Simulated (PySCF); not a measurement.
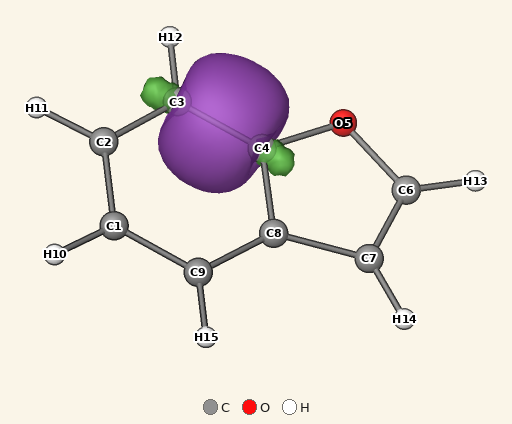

Figure 1: C$_{8}$H$_{6}$O, SMILES `c1ccc2occc2c1`. Intrinsic bond orbitals (IBO), occupied; each surface holds about 85 % of the orbital's density. Energies are diagonal elements of the Fock matrix.

PySCF calculation, PBE0/def2-SVP, gas phase; geometry: GFN2-xTB. No frequency check shows the geometry to be a minimum.

Input script:

```python
import numpy as np
from pyscf import gto, scf, dft, lo
from pyscf.data.elements import chemcore

def solve(mol, dm0=None, hcore=None):
    mf = (dft.UKS if mol.spin else dft.RKS)(mol, xc='pbe0')
    mf.grids.level = 3
    mf = mf.density_fit(auxbasis='def2-universal-jkfit')
    mf.conv_tol, mf.max_cycle = 1e-8, 80
    if hcore is not None:
        mf.get_hcore = lambda *args: hcore
    mf.kernel(dm0)
    if not mf.converged:
        mf = mf.newton().run(mf.mo_coeff, mf.mo_occ, max_cycle=30)
    assert mf.converged, 'SCF not converged'
    return mf

mol = gto.M(atom='''
C      2.12463     0.68666     0.00000
C      2.09783    -0.70955     0.00000
C      0.90775    -1.40864     0.00000
C     -0.26089    -0.66288     0.00000
O     -1.53488    -1.12064     0.00000
C     -2.33273    -0.02695     0.00000
C     -1.62933     1.12847     0.00000
C     -0.25158     0.74711     0.00000
C      0.96367     1.42816     0.00000
H      3.07986     1.19057     0.00000
H      3.03048    -1.25322     0.00000
H      0.87878    -2.48652     0.00000
H     -3.39004    -0.21090     0.00000
H     -2.02406     2.12373     0.00000
H      0.98779     2.50721     0.00000
''', basis='def2-svp', charge=0, spin=0, verbose=4)
mf = solve(mol)
occ_all = mf.mo_coeff[:, mf.mo_occ > 0]
occ = occ_all[:, chemcore(mol):]
loc = lo.ibo.ibo(mol, occ, iaos=lo.iao.iao(mol, occ_all))
fock, s = mf.get_fock(), mf.get_ovlp()
ortho = lo.orth_ao(mol, 'meta_lowdin')
ortho = lo.vec_lowdin(lo.iao.iao(mol, occ_all), s)
labels = lo.iao.reference_mol(mol).ao_labels(fmt=None)
vir = lo.vvo.livvo(mol, occ_all, mf.mo_coeff[:, mf.mo_occ == 0])
both = np.hstack([loc, vir])
p = (ortho.T @ s @ both) ** 2
pop = np.array([p[[l[0] == a for l in labels]].sum(0) for a in range(mol.natm)])
spd = np.array([[p[[l[0] == a and l[2][-1] == k for l in labels]].sum(0) for k in 'spd'] for a in range(mol.natm)])
eps = np.einsum('pi,pq,qi->i', both, fock, both)
for i in np.argsort(eps):
    top = np.argsort(-pop[:, i])[:3]
    print('%3d %s %9.4f Eh ' % (i + 1, 'occ' if i < loc.shape[1] else 'vir', eps[i]), '  '.join('%s%d %.3f' % (mol.atom_symbol(a), a + 1, pop[a, i]) for a in top))
np.savez('result.npz', c=both, nocc=loc.shape[1], pop=pop, spd=spd, eps=eps, e=mf.e_tot)
```

Launched as:

```sh
OMP_NUM_THREADS=1 python input.py
```

The run took 28 s on 1 thread of Intel(R) Xeon(R) Platinum 8259CL CPU @ 2.50GHz (Skylake/Cascade Lake), on a shared host, peak memory 0.64 GiB.

What does this orbital represent?

σ bond C4–C3 (C4 51 %, C3 48 %; −17.4 eV).

How do all the valence pairs divide up?

22 pairs: 16 σ bonds, 3 delocalised π orbitals, 1 lone pair, 1 partly delocalised lone pair and 1 two-centre π bond.
